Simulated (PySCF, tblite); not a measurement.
**C6H13BOSi: geometry, infrared bands and NMR shifts**

What infrared bands and NMR shifts should C6H13BOSi (`CCCCC1=CBO[SiH2]1`) show?

Computed with tblite 0.8.0 and PySCF 2.14.0, with density-fitted response routines of our own, on a single molecule in the gas phase. Atoms are numbered from 0 throughout.

**1. The starting structure**

22 atoms, charge 0, multiplicity 1; geometry from: force field or distance geometry start.

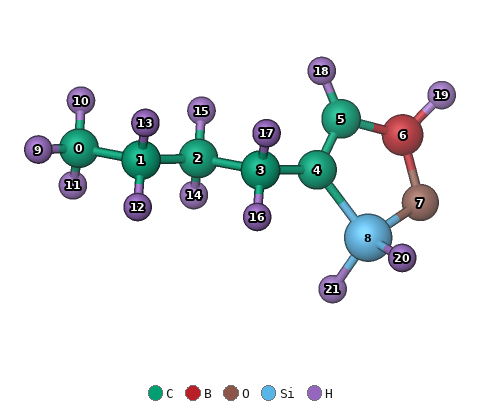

The starting geometry (carbon teal, boron red, oxygen brown, silicon blue, hydrogen purple), atoms numbered; sticks join atoms by distance.

**2. Optimising the geometry with GFN2-xTB**

What the job is given:

```
{"job": {"kind": "relax", "xc": "GFN2-xTB", "basis": "xTB"}, "charge": 0, "multiplicity": 1}
C      3.432700    -0.268000     0.642900
C      2.398500     0.033900    -0.461200
C      0.981200    -0.047200     0.095100
C     -0.050500     0.261700    -1.019500
C     -1.453800     0.152900    -0.474700
C     -2.019300     1.016100     0.346500
B     -3.512600     0.657600     0.619900
O     -4.002100    -0.592500     0.024200
Si    -2.693700    -1.072100    -0.993900
H      4.445300    -0.206800     0.226300
H      3.331300     0.475900     1.463200
H      3.263400    -1.289000     1.054900
H      2.526800    -0.709700    -1.260900
H      2.601800     1.044100    -0.863200
H      0.780500    -1.052700     0.502300
H      0.851400     0.696400     0.927300
H      0.081900    -0.471400    -1.836900
H      0.114000     1.269500    -1.419400
H     -1.514300     1.904200     0.736200
H     -4.261200     1.536400     0.859800
H     -3.055000    -0.888400    -2.407200
H     -2.257000    -2.431500    -0.675500
```

Launch:

```console
$ OMP_NUM_THREADS=1 python probes_run.py task.json out
```

One launch serves the whole session: the jobs run in the order shown.

The log of the run:

```text
step      E/eV     max force
  0    -722.28740    3.429
  1    -722.59594    2.030
  2    -722.72278    1.150
  3    -722.76559    0.816
  4    -722.82033    0.493
  5    -722.83970    0.422
  6    -722.86724    0.403
  7    -722.88252    0.330
  8    -722.89759    0.247
  9    -722.90658    0.238
 10    -722.91421    0.195
 11    -722.92049    0.193
 12    -722.92699    0.208
 13    -722.93381    0.205
 14    -722.94072    0.202
 15    -722.94704    0.178
 16    -722.95274    0.160
 17    -722.95738    0.147
 18    -722.96056    0.122
 19    -722.96269    0.106
 20    -722.96449    0.105
 21    -722.96632    0.111
 22    -722.96797    0.083
 23    -722.96931    0.078
 24    -722.97043    0.068
 25    -722.97138    0.064
 26    -722.97205    0.047
 27    -722.97249    0.044
 28    -722.97286    0.043
 29    -722.97329    0.056
 30    -722.97375    0.051
 31    -722.97416    0.059
 32    -722.97448    0.054
 33    -722.97476    0.047
 34    -722.97509    0.045
 35    -722.97548    0.051
 36    -722.97592    0.052
 37    -722.97636    0.044
 38    -722.97678    0.041
 39    -722.97717    0.043
 40    -722.97752    0.042
 41    -722.97784    0.043
 42    -722.97813    0.038
 43    -722.97841    0.036
 44    -722.97874    0.040
 45    -722.97916    0.042
 46    -722.97967    0.046
 47    -722.98020    0.048
 48    -722.98071    0.059
 49    -722.98127    0.066
 50    -722.98205    0.068
 51    -722.98315    0.084
 52    -722.98443    0.079
 53    -722.98558    0.056
 54    -722.98644    0.059
 55    -722.98710    0.054
 56    -722.98760    0.043
 57    -722.98795    0.057
 58    -722.98820    0.036
 59    -722.98842    0.037
 60    -722.98861    0.025
 61    -722.98874    0.024
 62    -722.98886    0.024
 63    -722.98899    0.024
 64    -722.98915    0.025
 65    -722.98935    0.030
 66    -722.98961    0.035
 67    -722.98994    0.041
 68    -722.99026    0.038
 69    -722.99049    0.026
 70    -722.99062    0.023
 71    -722.99072    0.024
 72    -722.99085    0.027
 73    -722.99100    0.032
 74    -722.99118    0.032
 75    -722.99139    0.035
 76    -722.99166    0.039
 77    -722.99198    0.042
 78    -722.99234    0.043
 79    -722.99279    0.047
 80    -722.99345    0.057
 81    -722.99453    0.072
 82    -722.99623    0.099
 83    -722.99853    0.115
 84    -722.99949    0.175
 85    -723.00223    0.127
 86    -723.00400    0.102
 87    -723.00739    0.099
 88    -723.00857    0.095
 89    -723.01038    0.127
 90    -723.01241    0.125
 91    -723.01370    0.081
 92    -723.01507    0.055
 93    -723.01577    0.067
 94    -723.01636    0.075
 95    -723.01696    0.080
 96    -723.01756    0.067
 97    -723.01812    0.043
 98    -723.01850    0.047
 99    -723.01911    0.054
100    -723.01970    0.049
101    -723.02036    0.054
102    -723.02066    0.071
103    -723.02149    0.065
104    -723.02202    0.066
105    -723.02305    0.065
106    -723.02349    0.050
107    -723.02403    0.041
108    -723.02441    0.038
109    -723.02474    0.052
110    -723.02509    0.039
111    -723.02517    0.086
112    -723.02563    0.038
113    -723.02585    0.028
114    -723.02618    0.023
115    -723.02648    0.034
116    -723.02666    0.027
117    -723.02684    0.027
118    -723.02707    0.026
119    -723.02721    0.027
120    -723.02740    0.028
121    -723.02754    0.026
122    -723.02767    0.022
123    -723.02777    0.016
124    -723.02785    0.022
125    -723.02791    0.018
126    -723.02795    0.015
127    -723.02799    0.010
128    -723.02804    0.014
129    -723.02810    0.017
130    -723.02817    0.016
131    -723.02822    0.014
132    -723.02827    0.014
133    -723.02831    0.013
134    -723.02834    0.012
135    -723.02837    0.010
136    -723.02839    0.008
```

Along the way: (not every step is listed)

```
step  energy from step 0 (eV)  largest force (eV/Å)
   0                   0.0000                3.4291
   1                  -0.3085                2.0297
   2                  -0.4354                1.1500
   3                  -0.4782                0.8162
   4                  -0.5329                0.4929
   5                  -0.5523                0.4216
   6                  -0.5798                0.4031
   7                  -0.5951                0.3299
   8                  -0.6102                0.2467
  20                  -0.6771                0.1053
  32                  -0.6871                0.0545
  44                  -0.6913                0.0396
  56                  -0.7002                0.0432
  68                  -0.7029                0.0379
  80                  -0.7061                0.0566
  92                  -0.7277                0.0551
 104                  -0.7346                0.0659
 116                  -0.7393                0.0273
 128                  -0.7406                0.0136
 131                  -0.7408                0.0136
 132                  -0.7409                0.0140
 133                  -0.7409                0.0130
 134                  -0.7409                0.0117
 135                  -0.7410                0.0100
 136                  -0.7410                0.0079
```

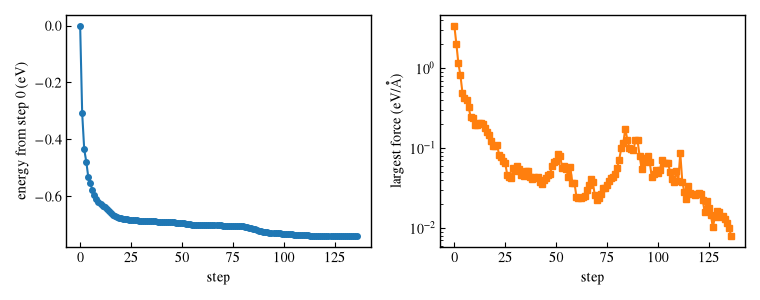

Energy and largest force along the relaxation.

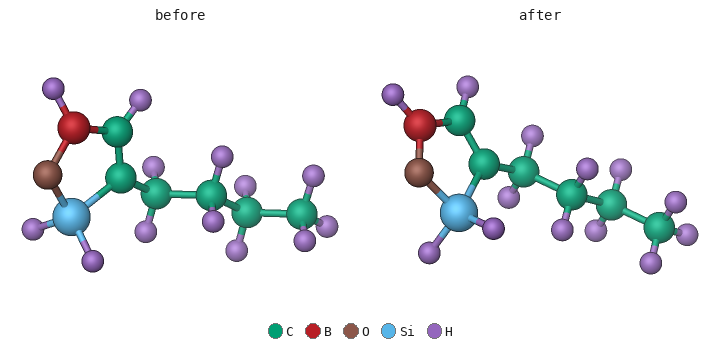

Before and after, at one scale.

Distances of close pairs at the start and the end, largest changes first:

```
  bond  before (Å)  after (Å)  change (Å)
 B6–O7       1.469      1.355      -0.114
C4–Si8       1.819      1.898      +0.080
O7–Si8       1.726      1.650      -0.076
C2–H15       1.124      1.092      -0.031
 C4–C5       1.319      1.346      +0.027
C0–H11       1.114      1.088      -0.026
C0–H10       1.112      1.088      -0.024
 C2–C3       1.550      1.530      -0.020
```

The end geometry stands in the next job.

**3. Harmonic vibrations with GFN2-xTB**

What the job is given:

```
{"job": {"kind": "ir", "xc": "GFN2-xTB", "basis": "xTB"}, "charge": 0, "multiplicity": 1}
C      3.374968    -0.713616     0.436358
C      2.417979     0.117091    -0.409627
C      0.963915    -0.109349    -0.002302
C     -0.007054     0.720757    -0.843846
C     -1.430832     0.448895    -0.481988
C     -2.345348     1.383521    -0.163612
B     -3.746948     0.763745     0.140038
O     -3.738731    -0.585489     0.019975
Si    -2.286109    -1.243989    -0.403428
H      4.404815    -0.542666     0.131410
H      3.279603    -0.450933     1.487704
H      3.156119    -1.773667     0.327835
H      2.543193    -0.146132    -1.462696
H      2.664324     1.175847    -0.301183
H      0.715350    -1.167672    -0.114720
H      0.837959     0.151136     1.051186
H      0.139915     0.467057    -1.898998
H      0.215508     1.785052    -0.722563
H     -2.087359     2.436138    -0.141921
H     -4.737593     1.311596     0.439087
H     -2.461924    -1.895265    -1.696770
H     -1.882161    -2.112672     0.696167
```

The log of the run:

```text
mode    cm-1     km/mol
  1      25.4      0.47
  2      68.7      0.13
  3      82.9      0.23
  4     110.1      0.18
  5     178.8      2.36
  6     231.5      0.18
  7     240.6      0.68
  8     265.1      0.23
  9     305.5      1.12
 10     338.0      1.53
 11     425.4      5.85
 12     473.6     17.78
 13     553.4     12.80
 14     581.6    110.09
 15     627.4     54.99
 16     630.6      1.55
 17     704.9     84.37
 18     724.6     47.78
 19     737.6    123.50
 20     775.9      9.74
 21     781.0    224.39
 22     827.7     10.90
 23     871.0     51.24
 24     894.8      4.38
 25     943.3      6.04
 26     949.1      1.16
 27    1051.9     81.22
 28    1060.0      3.01
 29    1083.0      2.35
 30    1102.8      2.80
 31    1123.4      6.13
 32    1159.6     25.48
 33    1181.6    271.31
 34    1213.0      0.92
 35    1246.6      4.60
 36    1259.7      1.69
 37    1281.0      8.33
 38    1281.4      2.07
 39    1329.2      0.04
 40    1367.8      0.44
 41    1416.1      1.29
 42    1475.1      0.98
 43    1495.6      0.18
 44    1498.0      0.42
 45    1503.9      3.17
 46    1507.0      1.42
 47    1586.8     60.94
 48    2292.1    446.95
 49    2301.8    143.63
 50    2627.7    212.40
 51    2930.3     24.98
 52    2953.6     14.61
 53    2959.3      9.19
 54    2971.4     86.18
 55    2976.7     22.86
 56    2983.0     79.07
 57    3028.8     79.07
 58    3031.6     66.68
 59    3033.6     59.26
 60    3038.8     31.96
```

The strongest bands and the atoms that carry them (share of the mass-weighted mode):

```
cm⁻¹  km/mol                                  atoms
 582   110.1           H20 41 %, H21 29 %, Si8 12 %
 738   123.5  H20 28 %, H21 28 %, O7 25 %, Si8 10 %
 781   224.4  Si8 27 %, O7 26 %, H20 18 %, H21 18 %
1182   271.3                       B6 59 %, O7 23 %
2292   446.9                     H20 58 %, H21 37 %
2302   143.6                     H21 60 %, H20 39 %
2628   212.4                               H19 92 %
2971    86.2                     H14 41 %, H12 40 %
```

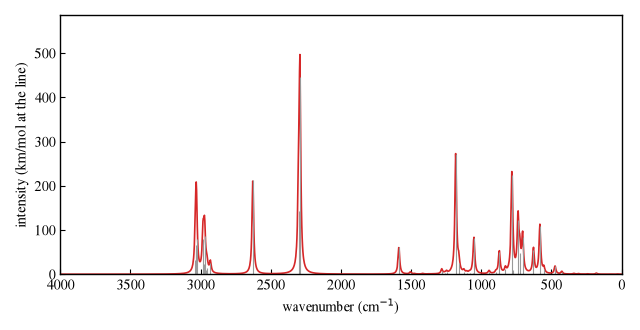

The infrared spectrum from these modes, unscaled. Lines are broadened to a width of 14 cm⁻¹ (Lorentzian).

**4. Shielding tensors: PBE0/pcSseg-1**

Settings changed since step 3:

```diff
@@ -1,2 +1,2 @@
-{"job": {"kind": "ir", "xc": "GFN2-xTB", "basis": "xTB"}, "charge": 0, "multiplicity": 1}
+{"job": {"kind": "nmr", "xc": "PBE0", "basis": "pcSseg-1"}, "charge": 0, "multiplicity": 1}
 C      3.374968    -0.713616     0.436358
```

Method: GIAO PBE0/pcSseg-1 NMR shielding, non-relativistic, gas phase.

The log of the run:

```text
coarse grid: 18376 points
cycle   1  E = -625.3253310455  dE =  1.067e+00  |g| = 7.849e-01  |ddm| = 4.144e+00
cycle   2  E = -625.1599555304  dE =  1.654e-01  |g| = 1.222e+00  |ddm| = 1.850e+00
cycle   3  E = -625.4491860438  dE = -2.892e-01  |g| = 1.597e-01  |ddm| = 1.285e+00
cycle   4  E = -625.4545691552  dE = -5.383e-03  |g| = 4.474e-02  |ddm| = 1.772e-01
cycle   5  E = -625.4550427814  dE = -4.736e-04  |g| = 1.529e-02  |ddm| = 5.377e-02
cycle   6  E = -625.4550975283  dE = -5.475e-05  |g| = 5.218e-03  |ddm| = 1.804e-02
cycle   7  E = -625.4551041894  dE = -6.661e-06  |g| = 9.572e-04  |ddm| = 5.092e-03
final grid: 171432 points
cycle   8  E = -625.5185830797  dE = -5.007e-05  |g| = 1.118e-02  |ddm| = 3.954e-02
cycle   9  E = -625.5185575868  dE =  2.549e-05  |g| = 1.588e-02  |ddm| = 2.229e-02
cycle  10  E = -625.5186115061  dE = -5.392e-05  |g| = 2.087e-03  |ddm| = 1.365e-02
cycle  11  E = -625.5186123772  dE = -8.711e-07  |g| = 2.231e-04  |ddm| = 1.819e-03
cycle  12  E = -625.5186123853  dE = -8.100e-09  |g| = 1.242e-04  |ddm| = 3.089e-04
cycle  13  E = -625.5186123886  dE = -3.327e-09  |g| = 4.894e-05  |ddm| = 1.613e-04
cycle  14  E = -625.5186123892  dE = -6.171e-10  |g| = 9.231e-06  |ddm| = 5.060e-05
converged SCF energy = -625.5186123892

GIAO shielding tensors (ppm)
atom      isotropic    diamagn.    paramagn.     s11        s22        s33       span
  0 C      169.646     245.096     -75.450    158.142    163.342    187.455     29.313
  1 C      157.920     247.427     -89.507    146.292    155.707    171.761     25.469
  2 C      146.428     252.839    -106.412    126.192    143.207    169.885     43.693
  3 C      142.534     249.006    -106.472    123.699    140.973    162.930     39.231
  4 C       -1.912     264.723    -266.634   -111.779    -35.619    141.663    253.442
  5 C       32.582     254.190    -221.608    -78.829     27.794    148.780    227.609
  6 B       55.148     196.210    -141.062     25.519     49.303     90.622     65.104
  7 O      160.221     395.590    -235.369    -17.709    140.967    357.406    375.114
  8 Si     356.333     880.700    -524.366    288.411    346.472    434.118    145.707
  9 H       30.408      26.254       4.154     25.775     27.554     37.895     12.121
 10 H       30.717      29.313       1.404     26.694     28.958     36.499      9.805
 11 H       30.758      29.301       1.457     26.507     29.258     36.509     10.002
 12 H       30.332      31.672      -1.340     25.834     30.184     34.977      9.143
 13 H       30.285      31.699      -1.415     25.236     30.263     35.355     10.119
 14 H       30.537      36.185      -5.648     25.679     31.368     34.563      8.884
 15 H       30.343      35.758      -5.415     26.611     31.231     33.188      6.577
 16 H       29.140      33.236      -4.096     25.831     29.014     32.574      6.743
 17 H       29.104      34.582      -5.478     24.597     29.511     33.204      8.607
 18 H       24.473      33.476      -9.003     19.941     25.203     28.275      8.335
 19 H       26.356      28.544      -2.188     24.880     26.072     28.117      3.237
 20 H       26.481      29.409      -2.928     22.910     25.400     31.132      8.222
 21 H       26.417      30.384      -3.967     22.568     26.176     30.507      7.939
```

It took 78 s on 1 thread of Arm Neoverse N1, shared host; peak memory 1.1 GiB.

Shifts follow as δ = σ(reference) − σ, with reference shieldings (ppm) from runs at the same level and on the same kind of geometry: ¹H TMS 31.72, ¹³C TMS 186.9, ²⁹Si TMS 349.2, ¹⁷O H2O 336.1, ¹¹B BF3·OEt2 100.1. The references are single molecules in the gas phase, so shifts against H2O, NH3, PH3, H3PO4 or CFCl3 are not on the usual liquid scales and can be off by tens of ppm. Atoms listed in one row are averaged.

```
       atoms                                                 environment  σ (ppm)  δ (ppm)  δ scaled to CDCl3
          C4                             fully substituted alkene carbon     -1.9    188.8              182.4
          C5                                                   alkene CH     32.6    154.3              148.7
          C3                                             allylic sp3 CH2    142.5     44.4               41.4
          C2                                                     sp3 CH2    146.4     40.5               37.6
          C1                                                     sp3 CH2    157.9     29.0               26.4
          C0                                               methyl carbon    169.6     17.3               14.9
         H18                                    hydrogen on an alkene CH    24.47     7.24               6.94
         H19    hydrogen on a boron bonded to C, O, in a 5-membered ring    26.36     5.36                  –
    H20, H21  hydrogen on a silicon bonded to C, O, in a 5-membered ring    26.45     5.27                  –
    H16, H17                              hydrogen on an allylic sp3 CH2    29.12     2.60               2.55
    H12, H13                                      hydrogen on an sp3 CH2    30.31     1.41               1.43
    H14, H15                                      hydrogen on an sp3 CH2    30.44     1.28               1.31
H9, H10, H11                                 hydrogen on a methyl carbon    30.63     1.09               1.13
          B6               boron bonded to C, O, H, in a 5-membered ring     55.1     44.9                  –
          O7                oxygen bonded to B, Si, in a 5-membered ring    160.2    175.9                  –
         Si8           silicon bonded to C, O, 2 H, in a 5-membered ring    356.3     -7.2                  –
```

The scaled column applies a straight-line fit of computed shieldings to shifts measured in CDCl3 (root-mean-square error 0.16 ppm for H, 1.9 ppm for C).

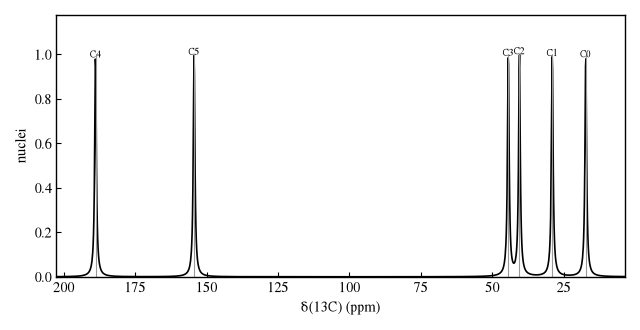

¹³C lines at the computed shifts, without couplings. Lines are broadened to a width of 0.69 ppm (Lorentzian).

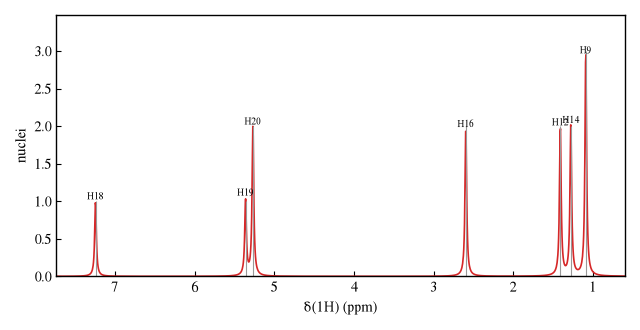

¹H lines at the computed shifts, without couplings. Lines are broadened to a width of 0.02 ppm (Lorentzian).

The run also stored atomic charges by several schemes (e):

```
atoms  Mulliken    IAO  Hirshfeld  ESP fit
   C0     -0.25  -0.42      -0.12    -0.36
   C1     -0.27  -0.25      -0.06     0.22
   C2     -0.28  -0.24      -0.06     0.22
   C3     -0.09  -0.26      -0.07    -0.35
   C4     -0.49  -0.21      -0.06     0.07
   C5     -0.27  -0.30      -0.13    -0.48
   B6      0.48   0.24       0.17     0.49
   O7     -0.59  -0.63      -0.26    -0.52
  Si8      0.83   0.98       0.41     0.68
```

IAO charges:

C0 -0.42; C1 -0.25; C2 -0.24; C3 -0.26; C4 -0.21; C5 -0.30; B6 0.24; O7 -0.63; Si8 0.98; H9 0.14; H10 0.14; H11 0.14; H12 0.13; H13 0.13; H14 0.12; H15 0.13; H16 0.14; H17 0.13; H18 0.15; H19 0.00; H20 -0.13; H21 -0.12

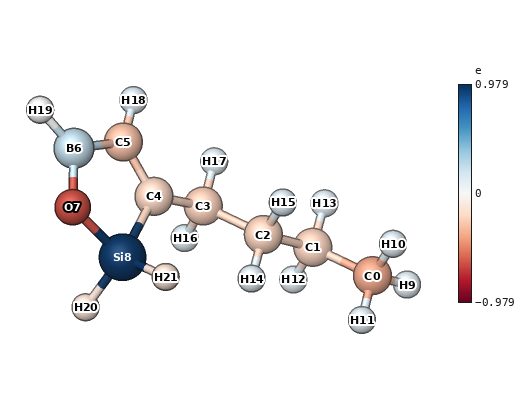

IAO charges, as colours on the atoms.

Mayer bond orders: C0–C1 1.06, C1–C2 1.04, C2–C3 1.02, C3–C4 1.01, C4–C5 1.85, C5–B6 0.94, B6–O7 1.16, O7–Si8 0.93, Si8–C4 0.87.

Ring of atoms C4, C5, B6, O7, Si8: NICS(0) -1.2, NICS(1) -3.1, NICS(1)zz -2.1 ppm (means of both faces).

**5. Summary of results**

| quantity | value |
| --- | --- |
| strongest single infrared mode (GFN2-xTB) | 2292 cm⁻¹, 447 km/mol |
| zero-point energy (GFN2-xTB) | 111.1 kcal/mol |
| ¹³C shifts against TMS (PBE0/pcSseg-1) | 188.8, 154.3, 44.4, 40.5, 29.0, 17.3 ppm |
| ¹H shifts against TMS (PBE0/pcSseg-1, means over atoms taken as alike) | 7.24, 5.36, 5.27, 2.60, 1.41, 1.28, 1.09 ppm |
| ¹¹B shifts against BF3·OEt2 (PBE0/pcSseg-1) | 44.9 ppm |
| ¹⁷O shifts against H2O (PBE0/pcSseg-1) | 175.9 ppm |
| ²⁹Si shifts against TMS (PBE0/pcSseg-1) | -7.2 ppm |

**Reading.** Over 136 steps the energy fell by 0.741 eV; of the close pairs, B6–O7 changed most, 1.469 to 1.355 Å. All 60 modes are real, so the xTB geometry is a minimum. The strongest single mode, at 2292 cm⁻¹, moves mainly H20 and H21. GFN2-xTB is a fitted tight-binding method: band positions and strengths are rough. Its intensities can rank the bands wrongly. H18 (hydrogen on an alkene CH) lies farthest downfield among hydrogen, at 7.24 ppm; olefinic region. At PBE0/pcSseg-1: Shielding is most anisotropic at O7 (span 375 ppm, paramagnetic term -235 ppm).
